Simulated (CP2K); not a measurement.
# MNDOD run of CH4BrNOSi (SMILES N[SiH](Br)C=O)

What is the energy difference between two shapes of CH4BrNOSi at MNDOD? 

The calculation is run with CP2K 2026.2.

2 further runs of the same task are left out: 1 that didn't finish, 1 set aside as unsound or not needed.

**1. The system as given**

CH4BrNOSi has 9 atoms, charge 0, and is taken as a singlet. As SMILES, `N[SiH](Br)C=O`. Geometry: a rough force-field guess. This is one conformer, not always the lowest.

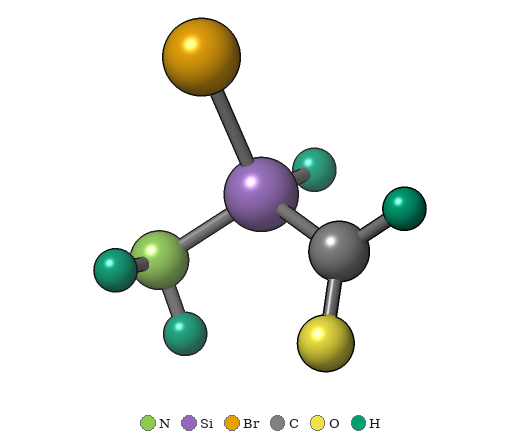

Viewed from a chosen angle; nitrogen green, silicon purple, bromine amber, carbon grey, oxygen yellow, hydrogen teal.

**2. A single-point energy at MNDOD**

molecule.pdb reads:

```
HETATM    1 N    MOL A   1       0.394  -0.792  -1.363  1.00  0.00           N
HETATM    2 Si   MOL A   1       0.382  -0.426   0.304  1.00  0.00          SI
HETATM    3 Br   MOL A   1       2.393   0.316   0.725  1.00  0.00          BR
HETATM    4 C    MOL A   1      -0.798   0.867   0.851  1.00  0.00           C
HETATM    5 O    MOL A   1      -1.716   1.230   0.039  1.00  0.00           O
HETATM    6 H    MOL A   1      -0.629  -0.882  -1.634  1.00  0.00           H
HETATM    7 H    MOL A   1       0.637   0.108  -1.860  1.00  0.00           H
HETATM    8 H    MOL A   1       0.219  -1.702   0.986  1.00  0.00           H
HETATM    9 H    MOL A   1      -0.794   1.234   1.934  1.00  0.00           H
END
```

gas.inp reads:

```
&GLOBAL
 PROJECT gas
 RUN_TYPE ENERGY
 PRINT_LEVEL MEDIUM
&END GLOBAL
&FORCE_EVAL
 METHOD Quickstep
 &DFT
  CHARGE 0
  MULTIPLICITY 1
  ! Quickstep
  &QS
   METHOD MNDOD
   EPS_DEFAULT 1.0E-10
   &SE
    &COULOMB
     CUTOFF [angstrom] 50
     RC_RANGE [angstrom] 0
    &END COULOMB
    &EXCHANGE
     CUTOFF [angstrom] 50
     RC_RANGE [angstrom] 0
    &END EXCHANGE
   &END SE
  &END QS
  &POISSON
   PERIODIC NONE
   POISSON_SOLVER ANALYTIC
  &END POISSON
  &SCF
   SCF_GUESS ATOMIC
   EPS_SCF 1.0E-07
   MAX_SCF 150
   ADDED_MOS 2
   &DIAGONALIZATION
    ALGORITHM STANDARD
   &END DIAGONALIZATION
   &MIXING
    METHOD DIRECT_P_MIXING
    ALPHA 0.4
   &END MIXING
  &END SCF
  ! extra output
  &PRINT
   &MOMENTS
    PERIODIC F
    REFERENCE COM
    MAX_MOMENT 1
   &END MOMENTS
   &MO ON
    ENERGIES T
    OCCUPATION_NUMBERS T
    NDIGITS 6
    &EACH
     QS_SCF 0
    &END EACH
    ADD_LAST NUMERIC
   &END MO
   &HIRSHFELD OFF
   &END HIRSHFELD
  &END PRINT
 &END DFT
 &SUBSYS
  ! box in angstrom
  &CELL
   ABC [angstrom] 20.1 18.9 19.8
   PERIODIC NONE
  &END CELL
  &TOPOLOGY
   COORD_FILE_NAME molecule.pdb
   COORD_FILE_FORMAT PDB
   CONN_FILE_FORMAT OFF
   &CENTER_COORDINATES
   &END CENTER_COORDINATES
  &END TOPOLOGY
 &END SUBSYS
&END FORCE_EVAL
```

The run is started by

```
OMP_NUM_THREADS=1 cp2k.psmp -i gas.inp -o gas.out
```

The program printed:

```text
CP2K| version string:                                       CP2K version 2026.2
[...]
 GLOBAL| Method name                                                        CP2K
[...]
 GLOBAL| Run type                                                         ENERGY
[...]
                             - Atoms:                                          9
[...]
                             - Spherical basis functions:                     34
[...]
 Number of electrons:                                                         30
[...]
     1 P_Mix/Diag. 0.40E+00    0.0     0.84981292       -31.9197383863 -3.19E+01
[...]
    27 DIIS/Diag.  0.76E-07    0.0     0.00000007       -38.5735922124  2.84E-14
  *** SCF run converged in    27 steps ***
  Core-core repulsion energy [eV]:                           1984.87261471414990
  Core Hamiltonian energy [eV]:                             -1704.07069305662026
  Two-electron integral energy [eV]:                        -2660.88549215293870
  Electronic energy [eV]:                                   -3034.51343913308938
  Total energy [eV]:                                        -1049.64082441893947
  Atomic reference energy [eV]:                              1047.80352595880709
  Heat of formation [kcal/mol]:                               -42.36911237825417
[...]
 SE_DIPOLE| Moment [Debye]          1.11267551      -0.37131863      -0.04492736
 SE_DIPOLE| Derivative [a.u.]       0.00000000       0.00000000       0.00000000
 ENERGY| Total FORCE_EVAL ( QS ) energy [hartree]            -38.573592212438676
[...]
```

It took 0.46 s on 1 thread of Arm Neoverse N1, shared host; peak memory 0.14 GiB.

**3. The distorted shape at the same level**

molecule.pdb reads:

```
HETATM    1 N    MOL A   1       0.396  -0.811  -1.445  1.00  0.00           N
HETATM    2 Si   MOL A   1       0.380  -0.418   0.283  1.00  0.00          SI
HETATM    3 Br   MOL A   1       2.466   0.355   0.734  1.00  0.00          BR
HETATM    4 C    MOL A   1      -0.819   0.841   0.881  1.00  0.00           C
HETATM    5 O    MOL A   1      -1.725   1.203   0.013  1.00  0.00           O
HETATM    6 H    MOL A   1      -0.579  -0.906  -1.672  1.00  0.00           H
HETATM    7 H    MOL A   1       0.587   0.151  -1.814  1.00  0.00           H
HETATM    8 H    MOL A   1       0.224  -1.712   0.957  1.00  0.00           H
HETATM    9 H    MOL A   1      -0.767   1.290   1.907  1.00  0.00           H
END
```

calc.inp reads:

```
&GLOBAL
    PROJECT_NAME calc
    RUN_TYPE ENERGY
    PRINT_LEVEL MEDIUM
&END GLOBAL

&FORCE_EVAL
    METHOD QUICKSTEP
    &DFT
        # Quickstep
        &QS
            METHOD MNDOD
            EPS_DEFAULT 1.0E-10
            &SE
                &COULOMB
                    CUTOFF [angstrom] 50
                    RC_RANGE [angstrom] 0
                &END COULOMB
                &EXCHANGE
                    CUTOFF [angstrom] 50
                    RC_RANGE [angstrom] 0
                &END EXCHANGE
            &END SE
        &END QS
        &POISSON
            PERIODIC NONE
            POISSON_SOLVER ANALYTIC
        &END POISSON
        &SCF
            SCF_GUESS ATOMIC
            EPS_SCF 1.0E-07
            MAX_SCF 150
            ADDED_MOS 2
            &DIAGONALIZATION
                ALGORITHM STANDARD
            &END DIAGONALIZATION
            &MIXING
                METHOD DIRECT_P_MIXING
                ALPHA 0.4
            &END MIXING
        &END SCF
        &PRINT
            &MOMENTS
                PERIODIC F
                REFERENCE COM
                MAX_MOMENT 1
            &END MOMENTS
            &MO ON
                ENERGIES T
                OCCUPATION_NUMBERS T
                NDIGITS 6
                &EACH
                    QS_SCF 0
                &END EACH
                ADD_LAST NUMERIC
            &END MO
            &HIRSHFELD OFF
            &END HIRSHFELD
        &END PRINT
    &END DFT
    &SUBSYS
        # vacuum box
        &CELL
            ABC 20.2 19 19.7
            PERIODIC NONE
        &END CELL
        &TOPOLOGY
            COORD_FILE_NAME molecule.pdb
            COORD_FILE_FORMAT PDB
            CONN_FILE_FORMAT OFF
            &CENTER_COORDINATES
            &END CENTER_COORDINATES
        &END TOPOLOGY
    &END SUBSYS
&END FORCE_EVAL
```

The run is started by

```
OMP_NUM_THREADS=1 cp2k.psmp -i calc.inp > calc.out 2>&1
```

The program printed:

```text
CP2K| version string:                                       CP2K version 2026.2
[...]
 GLOBAL| Method name                                                        CP2K
[...]
 GLOBAL| Run type                                                         ENERGY
[...]
                             - Atoms:                                          9
[...]
                             - Spherical basis functions:                     34
[...]
 Number of electrons:                                                         30
[...]
     1 P_Mix/Diag. 0.40E+00    0.0     0.86020370       -31.9863673134 -3.20E+01
[...]
    24 DIIS/Diag.  0.11E-06    0.0     0.00000009       -38.5695217047 -1.78E-13
  *** SCF run converged in    24 steps ***
  Core-core repulsion energy [eV]:                           1959.26901069981750
  Core Hamiltonian energy [eV]:                             -1702.10305257969048
  Two-electron integral energy [eV]:                        -2613.39203678348485
  Electronic energy [eV]:                                   -3008.79907097143314
  Total energy [eV]:                                        -1049.53006027161541
  Atomic reference energy [eV]:                              1047.80352595880709
  Heat of formation [kcal/mol]:                               -39.81483025845514
[...]
 SE_DIPOLE| Moment [Debye]          1.46871672      -0.45450206      -0.37900447
 SE_DIPOLE| Derivative [a.u.]       0.00000000       0.00000000       0.00000000
 ENERGY| Total FORCE_EVAL ( QS ) energy [hartree]            -38.569521704745725
[...]
```

Run time: 0.46 s. Hardware: 1 thread of Arm Neoverse N1, shared host; peak memory 0.14 GiB.

**4. What came out**

At MNDOD:

| quantity | value |
| --- | --- |
| first shape: total energy | -38.57359 Eh |
| first shape: dipole moment | 1.17 D |
| first shape: HOMO energy | -10.93 eV |
| first shape: LUMO energy | -0.70 eV |
| first shape: HOMO–LUMO gap | 10.23 eV |
| first shape: heat of formation | -42.4 kcal/mol |
| distorted shape: total energy | -38.56952 Eh |
| distorted shape: dipole moment | 1.58 D |
| distorted shape: HOMO energy | -11.05 eV |
| distorted shape: LUMO energy | -1.02 eV |
| distorted shape: HOMO–LUMO gap | 10.03 eV |
| distorted shape: heat of formation | -39.8 kcal/mol |
| energy change with the atoms displaced | 0.111 eV |

What this shows: With the atoms displaced the energy rises by 0.11 eV (2.6 kcal/mol). The first shape isn't relaxed at this level, so the change isn't measured from a minimum.
